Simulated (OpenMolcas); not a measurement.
# Run report: BNH₃, single-point calculation

- system: BNH₃, multiplicity 2
- method: NEVPT2/STO-3G (OpenMolcas 26.06)

A bond length was changed on purpose from its optimised value.

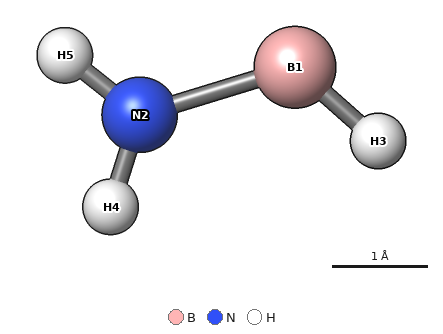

**Figure 1.** The input geometry (ball-and-stick view, seen on its broad side; atoms are numbered from 1 in the order of the input).

**The input**
```
* BH3N NEVPT2

&GATEWAY
 BasLib=$CurrDir
 Coord
 5
 bohr
 B      1.74691574    -0.99759020     1.37499307
 N     -0.31881569     0.76235331    -0.39801412
 H      1.42745754    -3.16193133     1.72232474
 H     -1.90233060     0.06816242    -1.23416123
 H     -0.12683842     2.62494297    -0.75585266
 Basis=STO-3G
 Group=NoSym

&SEWARD

&RASSCF
 FileOrb=$CurrDir/step2.RasOrb
 Spin=2
 Nactel=3 0 0
 Inactive=6
 Ras2=3
 OrbListing=Nothing
 OrbAppear=Compact

&CASPT2
 SC-NEVPT2
 Frozen=2
```

Machine: 1 thread of Arm Neoverse V1, 112 GiB of memory available, shared host.

Launched with:
```bash
export MOLCAS_MEM=1860
pymolcas step4.input > step4.log
```

**What the program printed**
```
--- Start Module: gateway ---

                                              &GATEWAY

                       available to each process: 1.9 GB of memory, 1 thread

 Basis Set     1 Label: B.STO-3G
 Basis set is read from library:.
 basistype.tbl is not found

 Basis Set     2 Label: N.STO-3G
 Basis set is read from library:.
 basistype.tbl is not found

 Basis Set     3 Label: H.STO-3G
 Basis set is read from library:.
 basistype.tbl is not found

++    Symmetry information:
      ---------------------

                    Character Table for C1

                             E
                    a        1  x, y, xy, Rz, z, xz, Ry, yz, Rx, I
--

++    Basis set information:
      ----------------------

      Basis set label: B.STO-3G.........

      Electronic valence basis set:
      ------------------
      Associated Effective Charge   5.000000 au
      Associated Actual Charge      5.000000 au
      Nuclear Model: Point charge

      Shell  nPrim  nBasis  Cartesian Spherical Contaminant
         s       6       2        X
         p       3       1        X

      Basis set label: N.STO-3G.........

      Electronic valence basis set:
      ------------------
      Associated Effective Charge   7.000000 au
      Associated Actual Charge      7.000000 au
      Nuclear Model: Point charge

      Shell  nPrim  nBasis  Cartesian Spherical Contaminant
         s       6       2        X
         p       3       1        X

      Basis set label: H.STO-3G.........

      Electronic valence basis set:
      ------------------
      Associated Effective Charge   1.000000 au
      Associated Actual Charge      1.000000 au
      Nuclear Model: Point charge

      Shell  nPrim  nBasis  Cartesian Spherical Contaminant
         s       3       1        X
--

++    Molecular structure info:
      -------------------------

                    ************************************************
                    **** Cartesian Coordinates / bohr, angstrom ****
                    ************************************************

     Center  Label                x              y              z                     x              y              z
        1      B1               1.746916      -0.997590       1.374993              0.924428      -0.527902       0.727615
        2      N2              -0.318816       0.762353      -0.398014             -0.168710       0.403420      -0.210620
        3      H3               1.427458      -3.161931       1.722325              0.755378      -1.673222       0.911415
        4      H4              -1.902331       0.068162      -1.234161             -1.006670       0.036070      -0.653090
        5      H5              -0.126838       2.624943      -0.755853             -0.067120       1.389060      -0.399980

                    ***************************************
                    *    InterNuclear Distances / bohr    *
                    ***************************************

               1 B1            2 N2            3 H3            4 H4            5 H5
    1 B1       0.000000
    2 N2       3.241636        0.000000
    3 H3       2.215190        4.790127        0.000000
    4 H4       4.610912        1.920563        5.501073        0.000000
    5 H5       4.601544        1.906343        6.484220        3.149330        0.000000

                    *******************************************
                    *    InterNuclear Distances / angstrom    *
                    *******************************************

               1 B1            2 N2            3 H3            4 H4            5 H5
    1 B1       0.000000
    2 N2       1.715400        0.000000
    3 H3       1.172228        2.534826        0.000000
    4 H4       2.439990        1.016318        2.911042        0.000000
    5 H5       2.435032        1.008793        3.431302        1.666554        0.000000

                    **************************************
                    *    Valence Bond Angles / degree    *
                    **************************************
                          Atom centers                 Phi
                      4 H4       2 N2       5 H5       110.76
--

            Nuclear Potential Energy             24.65672388 au

--- Stop Module: gateway /rc=_RC_ALL_IS_WELL_ ---

--- Start Module: seward ---

                                              &SEWARD

                       available to each process: 1.9 GB of memory, 1 thread

               SEWARD will generate:
                  Multipole Moment integrals up to order  2
                  Kinetic Energy integrals
                  Nuclear Attraction integrals (point charge)
                  One-Electron Hamiltonian integrals
                  Velocity integrals
                  Orbital angular momentum around (  0.5051  -0.0278   0.3315 )
                  Velocity quadrupole around (  0.5051  -0.0278   0.3315 )
                  Two-Electron Repulsion integrals

                   Integrals are discarded if absolute value <: 1.00E-14
                   Integral cutoff threshold is set to       <: 1.00E-16

            Nuclear Potential Energy             24.65672388 au

      Basis set specifications :
      Symmetry species         a
      Basis functions           13

--- Stop Module: seward /rc=_RC_ALL_IS_WELL_ ---

--- Start Module: rasscf ---

                                              &RASSCF

                       available to each process: 1.9 GB of memory, 1 thread

      Header of the ONEINT file:
      --------------------------

      OrdInt status: non-squared

      Cartesian coordinates in angstrom:
      -----------------------------------------------------
      No.  Label        X            Y            Z
      -----------------------------------------------------
       1   B1         0.92442800  -0.52790200   0.72761500
       2   N2        -0.16871000   0.40342000  -0.21062000
       3   H3         0.75537800  -1.67322200   0.91141500
       4   H4        -1.00667000   0.03607000  -0.65309000
       5   H5        -0.06712000   1.38906000  -0.39998000
      -----------------------------------------------------
      Nuclear repulsion energy =   24.65672388

++    Wave function specifications:
      -----------------------------

      Number of closed shell electrons          12
      Number of electrons in active shells       3
      Max number of holes in RAS1 space          0
      Max nr of electrons in RAS3 space          0
      Number of inactive orbitals                6
      Number of active orbitals                  3
      Number of secondary orbitals               4
      Spin quantum number                      0.5
      State symmetry                             1
--

++    Orbital specifications:
      -----------------------

      Symmetry species                           1
                                                 a
      Frozen orbitals                            0
      Inactive orbitals                          6
      Active orbitals                            3
      RAS1 orbitals                              0
      RAS2 orbitals                              3
      RAS3 orbitals                              0
      Secondary orbitals                         4
      Deleted orbitals                           0
      Number of basis functions                 13
--

++    CI expansion specifications:
      ----------------------------

      Number of CSFs                             8
      Number of determinants                     9
      Number of root(s) required                 1
      Root chosen for geometry opt.              1
      CI root used                               1

      highest root included in the CI            1
      max. size of the explicit Hamiltonian      8
--

++    Optimization specifications:
      ----------------------------

      RASSCF algorithm: Conventional
      Maximum number of macro iterations       200
      Maximum number of SX iterations          100
      Threshold for RASSCF energy            1.000E-08
      Threshold for max MO rotation          1.000E-01
      Threshold for max BLB element          1.000E-04
      Level shift parameter                  5.000E-01
      Make Quasi-Newton update
--

      The MO-coefficients are taken from the file:
      step2.RasOrb
      Title: RASSCF average (pseudo-natural) orbitals

      Total molecular charge    0.00

      ************************************************************************************************************************
      *                                            Wave function control section                                             *
      ************************************************************************************************************************

                                         RASSCF iterations: Energy and convergence statistics
                                         ----------------------------------------------------

          iter iter root      energy       change     param      element    value   shift minimum  type update hh:mm:ss
 Nr of preliminary CI iterations:   1
        1   1    4    1   -79.74719644    0.00E+00  -4.08E-05    7  10 1  1.36E-05   0.21   0.00    SX    NO    0:00:00
        2   1    3    1   -79.74719644   -7.05E-10  -1.66E-05    7  10 1  6.87E-06   0.21   0.00    SX    NO    0:00:00
        3   1    3    1   -79.74719644   -2.04E-10  -9.12E-06    7  10 1  3.54E-06   0.21   0.00    SX    NO    0:00:00
        4   1    3    1   -79.74719644   -7.58E-11  -5.69E-06    7  10 1  1.77E-06   0.21   0.00    SX    NO    0:00:00
      Convergence after  4 iterations
        5   1    3    1   -79.74719644   -3.24E-11  -5.69E-06    8  10 1 -1.16E-06   0.21   0.00    SX    NO    0:00:00

      ************************************************************************************************************************
                                                      Wave function printout:
                       occupation of active orbitals, and spin coupling of open shells (u,d: Spin up or down)
      ************************************************************************************************************************

      Note: transformation to natural orbitals
      has been made, which may change the order of the CSFs.

      printout of CI-coefficients larger than  0.05 for root  1
      energy=     -79.747196
      conf/sym  111     Coeff  Weight
             1  2u0   0.99354 0.98712
             8  0u2   0.10291 0.01059

      Natural orbitals and occupation numbers for root  1
      sym 1:   1.975452   1.000427   0.024121

      ************************************************************************************************************************
      *                                                    Final results                                                     *
      ************************************************************************************************************************

++    Final optimization conditions:
      ------------------------------

      Average CI energy                             -79.74719644
      RASSCF energy for state  1                    -79.74719644
      Super-CI energy                                -0.00000000
      RASSCF energy change                           -0.00000000
      Max change in MO coefficients              -9.149E-06
      Max non-diagonal density matrix element    -5.694E-06
      Maximum BLB matrix element                 -1.161E-06
      (orbital pair   8,  10 in symmetry   1)
      Norm of electronic gradient            2.574E-06
--

      Final state energy(ies):
      ------------------------

::    RASSCF root number  1 Total energy:    -79.74719644
      Von Neumann Entropy (Root   1) =  0.59437

      Mulliken population analysis for root number:  1
      -----------------------------------------------

++    Molecular charges:
      ------------------

      Mulliken charges per centre
      ---------------------------

                B1      N2      H3      H4      H5
      Total    4.7539  7.4837  1.0746  0.8449  0.8429

      N-E      0.2461 -0.4837 -0.0746  0.1551  0.1571

      Total electronic charge=   15.000000

      Total            charge=   -0.000000
--

      Expectation values of various properties for root number:  1
      -----------------------------------------------------------

++    Molecular properties:
      ---------------------

      Charge (e):
                      =   -0.0000
      Dipole Moment (debye):
      Origin of the operator (angstrom)=    0.2673   -0.0147    0.1754
                   X= -9.3636E-02               Y=  3.2789E-01               Z= -1.4662E-01           Total=  3.7119E-01
      Quadrupole Moment (debye*angstrom):
      Origin of the operator (angstrom)=    0.2673   -0.0147    0.1754
                  XX= -1.0896E+01              XY= -1.8854E-02              XZ=  5.6656E-01              YY= -1.1374E+01
                  YZ= -1.2014E-01              ZZ= -1.1376E+01
      In traceless form (debye*angstrom)
                  XX=  4.7889E-01              XY= -2.8281E-02              XZ=  8.4984E-01              YY= -2.3761E-01
                  YZ= -1.8022E-01              ZZ= -2.4128E-01
--

      Mulliken spin population analysis for root number:  1
      ---------------------------------------------------

++    Molecular charges:
      ------------------

      Mulliken spin population per centre
      ---------------------------

                B1      N2      H3      H4      H5
      Total    0.9772 -0.0042  0.0195  0.0076 -0.0001

      Total electronic spin=    1.000000
--

      Average orbitals are written to the RASORB file
      Natural orbitals for root   1 are written to the RASORB.1 file
      Spin density orbitals for root   1 are written to the SPDORB.1 file

--- Stop Module: rasscf /rc=_RC_ALL_IS_WELL_ ---

--- Start Module: caspt2 ---

                                              &CASPT2

                       available to each process: 1.9 GB of memory, 1 thread

 ###############################################################################
 ###    WARNING: User changed nr of frozen orbitals.                         ###
 ###############################################################################

++    Wave function specifications:
      -----------------------------

      Number of closed shell electrons           8
      Number of electrons in active shells       3
      Max number of holes in RAS1 space          0
      Max number of electrons in RAS3 space      0
      Number of inactive orbitals                4
      Number of active orbitals                  3
      Number of secondary orbitals               4
      Spin quantum number                      0.5
      State symmetry                             1
      Number of CSFs                             8
      Number of CASSCF root(s) available         1
      NEVPT2 state passed to geometry opt.       1
      A file JOBMIX will be created
      This is a CASSCF or RASSCF reference function
--

++    Orbital specifications:
      -----------------------

      Symmetry species                           1
                                                 a
      Frozen orbitals                            2
      Inactive orbitals                          4
      Active orbitals                            3
      Secondary orbitals                         4
      Deleted orbitals                           0
      Number of basis functions                 13
--

++    NEVPT2 specifications:
      ----------------------

      Type of calculation                        SS-NEVPT2
      Internal contraction for energies          partially and strongly contracted
                                                 (PC-NEVPT2 and SC-NEVPT2)
      Denominator threshold for SC-NEVPT2        1.00E-09
      Fock operator                              state-specific
      0th-order Hamiltonian                      DYALL
      IPEA shift                                 0.00
      Real shift                                 0.00
      Imaginary shift                            0.00
      The input orbitals will be transformed to quasi-canonical
--

--------------------------------------------------------------------------------
 Estimated memory requirements:
  POLY3 :                   250248
  RHS:                      250989
  SIGMA :                   251152
  PRPCTL:                        0
 Available workspace:    232490996

++ NEVPT2 computation for group   1

********************************************************************************
 Multi-State initialization phase begins for group   1
--------------------------------------------------------------------------------
********************************************************************************
 Compute H0 matrices for state    1
--------------------------------------------------------------------------------
--------------------------------------------------------------------------------
 H0 matrices have been computed.

********************************************************************************
  NEVPT2 EQUATION SOLUTION
--------------------------------------------------------------------------------

  Total nr of NEVPT2 parameters:
   Before reduction:        1180
   After  reduction:         944

 Variance of |WF0>:       0.1495138392
-----------------------------------------------------------------------------------------------------------------------------

  FINAL PC-NEVPT2 RESULT:

      Reference energy:         -79.7471964442
      E2 (Non-variational):      -0.0645494747
      E2 (Variational):          -0.0645494747
      Total energy:             -79.8117459189
      Residual norm:              0.0000000000
      Reference weight:           0.96983

      Contributions to the PC-NEVPT2 correlation energy
      Active & Virtual Only:         -0.0014299125
      One Inactive Excited:          -0.0230672353
      Two Inactive Excited:          -0.0400523269

  FINAL SC-NEVPT2 RESULT:

      Reference energy:         -79.7471964442
      E2 (Non-variational):      -0.0642486014
      E2 (Variational):          -0.0642486014
      Total energy:             -79.8114450456
      Residual norm:              0.0000000000
      Reference weight:           0.97051

      Contributions to the SC-NEVPT2 correlation energy
      Active & Virtual only:         -0.0014139946
      One Inactive Excited:          -0.0227907841
      Two Inactive Excited:          -0.0400438227

   (Skip denominator check etc. with SC-NEVPT2 wavefunction)

   (Skipping property calculation,
    use PROP keyword to activate)
--

  Total SC-NEVPT2 energies:
::    SC-NEVPT2 Root  1     Total energy:    -79.81144505

  A NEW JOBIPH FILE NAMED 'JOBMIX' IS PREPARED.
********************************************************************************
--- Stop Module: caspt2 /rc=_RC_ALL_IS_WELL_ ---

.##################.
.# Happy landing! #.
.##################.

    Timing: Wall=1.52 User=1.14 System=0.36
```

**Results in brief**

| quantity | value |
| --- | --- |
| outcome | converged |
| total energy | −79.811445 hartree |
| basis functions | 13 |
| wall time | 1.8 s |
| peak memory | 0.37 GiB |
